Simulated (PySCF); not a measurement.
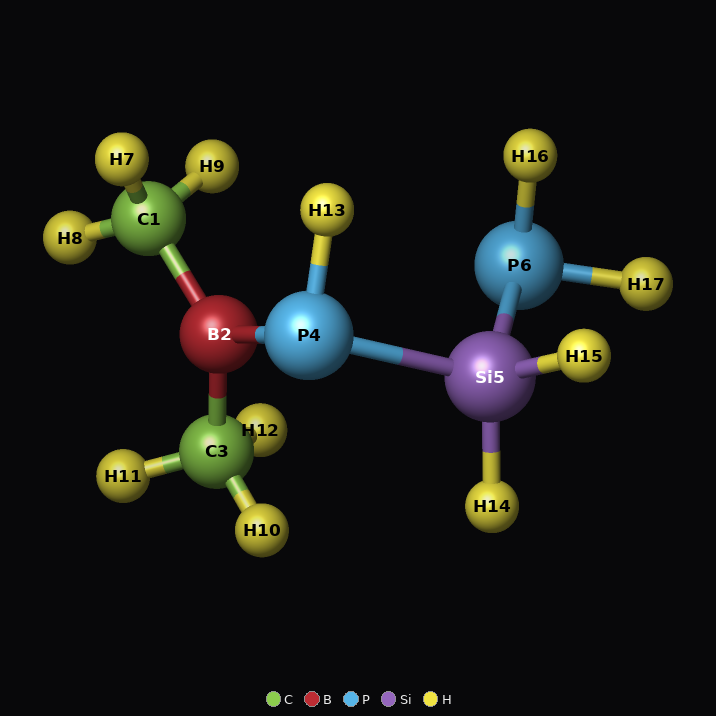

Atoms carry their numbers in the input. The computed structure is the end point of a PBE0-D3(BJ)/def2-SVP optimisation. No frequency run is at hand to confirm it as a minimum.

**What is the geometry at C3?**

C3 has 4 neighbours (B2 at 1.57, H10 at 1.10, H11 at 1.10, H12 at 1.11 Å); the arrangement is tetrahedral.

**Describe the coordination of atom 5.**

Si5 has 4 neighbours (P4 at 2.25, P6 at 2.27, H14 at 1.49, H15 at 1.50 Å); the arrangement is tetrahedral.

**How are the neighbours of atom 4 arranged?**

P4 has 3 neighbours (B2 at 1.92, Si5 at 2.25, H13 at 1.43 Å); the arrangement is trigonal pyramidal.

**How are the neighbours of atom 1 arranged?**

C1 has 4 neighbours (B2 at 1.57, H7 at 1.10, H8 at 1.10, H9 at 1.11 Å); the arrangement is tetrahedral.

**What is the dihedral angle C3–B2–P4–Si5?**

60° in size, that is gauche.

The PBE0-D3(BJ)/def2-SVP geometry optimisation behind this (17 atoms in its input) took 78 s of wall time on one thread of Arm Neoverse V2, with a peak memory of 0.59 GiB. The host was shared, so the time is rough.
